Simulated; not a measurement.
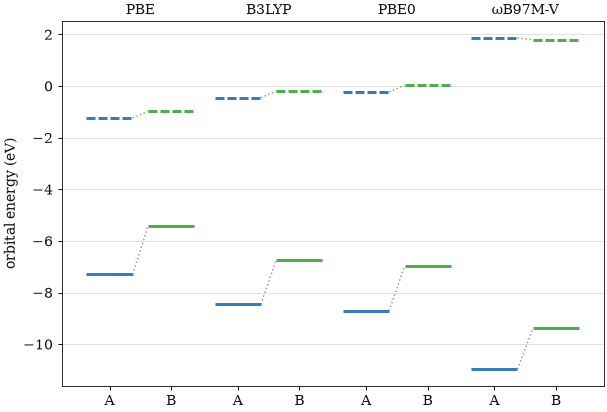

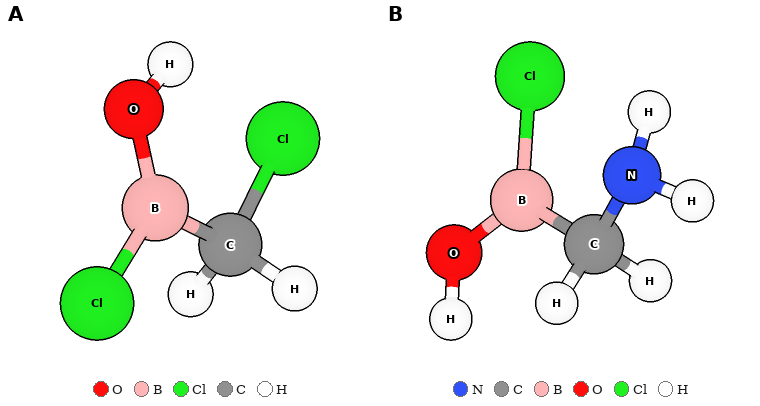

One change: A, CH₃BCl₂O (SMILES OB(Cl)CCl), becomes B, CH₅BClNO (SMILES NCB(O)Cl). Cl on C is replaced by NH₂. HOMO (solid) and LUMO (dashed) computed in def2-TZVPP at PBE0-D4/def2-TZVP geometries, both minima by their frequencies, gas phase. Empty levels above zero depend strongly on the basis.

What does the change do to HOMO and LUMO?

PBE: the HOMO rises by 1.87 eV, the LUMO rises by 0.26 eV, and the separation goes from 6.06 to 4.45 eV. B3LYP: the HOMO rises by 1.73 eV, the LUMO rises by 0.25 eV, and the separation goes from 8.00 to 6.52 eV. PBE0: the HOMO rises by 1.74 eV, the LUMO rises by 0.26 eV, and the separation goes from 8.48 to 7.00 eV. ωB97M-V: the HOMO rises by 1.58 eV, the LUMO falls by 0.06 eV, and the separation goes from 12.83 to 11.19 eV.

Do the functionals agree on the effect?

Not on every direction; the HOMO shift lies between 1.58 and 1.87 eV and the LUMO shift between −0.06 and 0.26 eV, while the separations themselves differ by up to 6.8 eV between functionals.

Caveats: one conformer of each flexible molecule.
